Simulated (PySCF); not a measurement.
## C4H3F: geometry relaxation

C4H3F, computed with PBE0-D3(BJ)/def2-SVPD geometry optimisation, gas phase (PySCF 2.14.0).

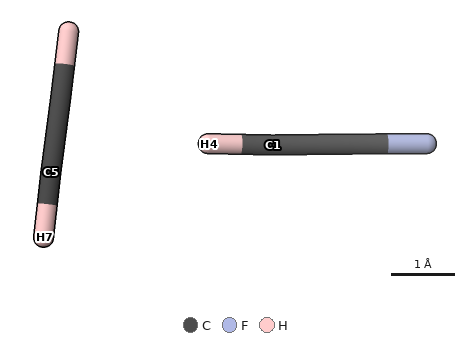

*The starting structure (stick view, seen at a tilt; atoms are numbered from 1 in the order of the input).*

Bond lengths as drawn: C–C 1.20 Å, C–F 1.28 Å and C–H 1.04 to 1.07 Å.

**Key numbers**

- outcome: converged
- total energy: −253.405296 hartree
- dipole moment: 1.07 D
- point group: Cs
- hardware: 1 CPU thread, shared host
- wall time: 56 s
- peak memory: 0.56 GiB

**The input**
```
{"job": {"xc": "PBE0", "basis": "def2-SVPD", "d3": "d3bj", "grid": 2, "kind": "geom", "shake": 0.01}, "charge": 0, "multiplicity": 1, "parts": [{"atoms": "0-3", "charge": 0, "multiplicity": 1}, {"atoms": "4-7", "charge": 0, "multiplicity": 1}]}
C      0.165444    -0.228129    -0.369365
C      0.171566     0.413152     0.642597
F      0.188984     1.081466     1.735092
H      0.154135    -0.742435    -1.275467
C     -0.232297    -2.308741    -3.305454
C      0.640971    -1.535391    -3.584384
H     -0.988226    -2.974037    -3.042344
H      1.427721    -0.862024    -3.835241
```

The first line tells a small driver script what to run in PySCF; the rest is the geometry in Å.

Launched with:
```bash
OMP_NUM_THREADS=1 python <driver script> task.json out
```

**What the program printed**
```
step   0  E = -253.40297575  max force = 0.022007
step   1  E = -253.40518009  max force = 0.002883
step   2  E = -253.40524852  max force = 0.001465
step   3  E = -253.40528353  max force = 0.001101
step   4  E = -253.40529253  max force = 0.000544
step   5  E = -253.40529648  max force = 0.000092
optimisation converged
```

**Trajectory as extended XYZ (Å, eV, eV/Å), 6 frames, from step=0 to step=5**
```
8
Properties=species:S:1:pos:R:3:forces:R:3 step=0 energy=-6895.44619
C     0.1654   -0.2281   -0.3694   -0.0096   0.5118   0.6918
C     0.1716    0.4132    0.6426    0.0406   0.4682   0.8553
F     0.1890    1.0815    1.7351   -0.0210  -0.2035  -0.3405
H     0.1541   -0.7424   -1.2755   -0.0202  -0.7417  -1.1317
C    -0.2323   -2.3087   -3.3054    0.3224   0.2885  -0.0990
C     0.6410   -1.5354   -3.5844    0.5100   0.3706  -0.2193
H    -0.9882   -2.9740   -3.0423   -1.0647  -0.9327   0.3353
H     1.4277   -0.8620   -3.8352    0.2425   0.2389  -0.0919
8
Properties=species:S:1:pos:R:3:forces:R:3 step=1 energy=-6895.50618
C     0.1174   -0.1746   -0.2834    0.0336  -0.1417  -0.1006
C     0.1218    0.4652    0.7348   -0.0652   0.1482  -0.0532
F     0.1024    1.1896    1.7810    0.0360  -0.0414   0.0837
H     0.1228   -0.7594   -1.1858   -0.0042   0.0310   0.0581
C    -0.1764   -2.3536   -3.3754   -0.1467  -0.1371   0.0635
C     0.7062   -1.5838   -3.6696    0.1265   0.1145  -0.0135
H    -0.9598   -3.0427   -3.1121    0.0486   0.0497  -0.0285
H     1.4935   -0.8972   -3.9234   -0.0286  -0.0233  -0.0095
8
Properties=species:S:1:pos:R:3:forces:R:3 step=2 energy=-6895.50804
C     0.1155   -0.1731   -0.2887    0.0307  -0.0456   0.0456
C     0.1199    0.4702    0.7283   -0.0442   0.0726  -0.0754
F     0.1083    1.1824    1.7837    0.0222  -0.0367   0.0284
H     0.1209   -0.7618   -1.1866   -0.0095   0.0085  -0.0090
C    -0.1764   -2.3534   -3.3705    0.0140   0.0054   0.0010
C     0.7070   -1.5826   -3.6650   -0.0112  -0.0071   0.0194
H    -0.9599   -3.0411   -3.1114   -0.0030   0.0016  -0.0019
H     1.4925   -0.8971   -3.9237    0.0010   0.0013  -0.0081
8
Properties=species:S:1:pos:R:3:forces:R:3 step=3 energy=-6895.50899
C     0.1134   -0.1722   -0.2945    0.0200  -0.0177   0.0566
C     0.1179    0.4760    0.7194   -0.0164   0.0259  -0.0251
F     0.1166    1.1735    1.7851    0.0057  -0.0140  -0.0087
H     0.1157   -0.7621   -1.1909   -0.0110   0.0080  -0.0301
C    -0.1754   -2.3529   -3.3637    0.0378   0.0300  -0.0157
C     0.7079   -1.5818   -3.6584   -0.0285  -0.0239   0.0104
H    -0.9601   -3.0399   -3.1081   -0.0142  -0.0124   0.0110
H     1.4919   -0.8970   -3.9228    0.0067   0.0043   0.0016
8
Properties=species:S:1:pos:R:3:forces:R:3 step=4 energy=-6895.50923
C     0.1125   -0.1730   -0.2967    0.0095  -0.0118   0.0280
C     0.1173    0.4782    0.7151   -0.0047   0.0072  -0.0063
F     0.1206    1.1709    1.7838    0.0003  -0.0013  -0.0096
H     0.1111   -0.7597   -1.1956   -0.0068   0.0088  -0.0175
C    -0.1747   -2.3533   -3.3602    0.0186   0.0155  -0.0101
C     0.7085   -1.5822   -3.6551   -0.0147  -0.0127   0.0019
H    -0.9598   -3.0399   -3.1042   -0.0062  -0.0070   0.0091
H     1.4922   -0.8975   -3.9209    0.0040   0.0014   0.0045
8
Properties=species:S:1:pos:R:3:forces:R:3 step=5 energy=-6895.50934
C     0.1118   -0.1744   -0.2984   -0.0015  -0.0018   0.0002
C     0.1170    0.4798    0.7114    0.0025  -0.0033   0.0025
F     0.1233    1.1711    1.7808   -0.0019   0.0047  -0.0043
H     0.1063   -0.7561   -1.2008   -0.0006   0.0034  -0.0021
C    -0.1739   -2.3543   -3.3572   -0.0021  -0.0012  -0.0006
C     0.7090   -1.5833   -3.6525   -0.0009  -0.0017  -0.0024
H    -0.9590   -3.0406   -3.0991    0.0025   0.0002   0.0035
H     1.4931   -0.8988   -3.9181    0.0019  -0.0003   0.0032
```

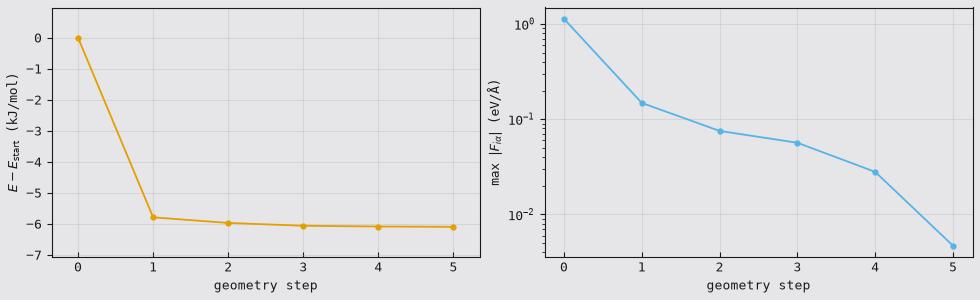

*Progress of the relaxation, step by step (steps are counted from 0).*

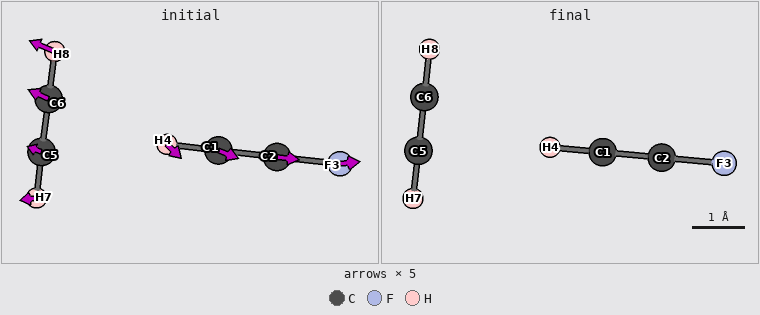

*Before (left) and after (right) the relaxation, at one scale (ball-and-stick view, seen at a tilt). The pink arrows give the displacements, magnified 5 times.*

Over 5 geometry steps the energy falls by 6.09 kJ/mol. Largest force component: 1.1 eV/Å at the start, 0.0047 eV/Å at the end. The atom that moves furthest after the best rigid fit is H8 (0.11 Å). Largest moves by element: H 0.11 Å, C 0.09 Å, F 0.09 Å. Among the contacts that change: C1–H4 1.042 → 1.074 Å, C5–C6 1.199 → 1.209 Å, C6–H8 1.066 → 1.074 Å, C2–F3 1.281 → 1.273 Å. Among the angles that change: C2–C1–H4 177.2° → 179.9°. (Atoms are counted from 1 in the order of the input.)

Hardware: one thread of Arm Neoverse N1. The machine was shared with other jobs.
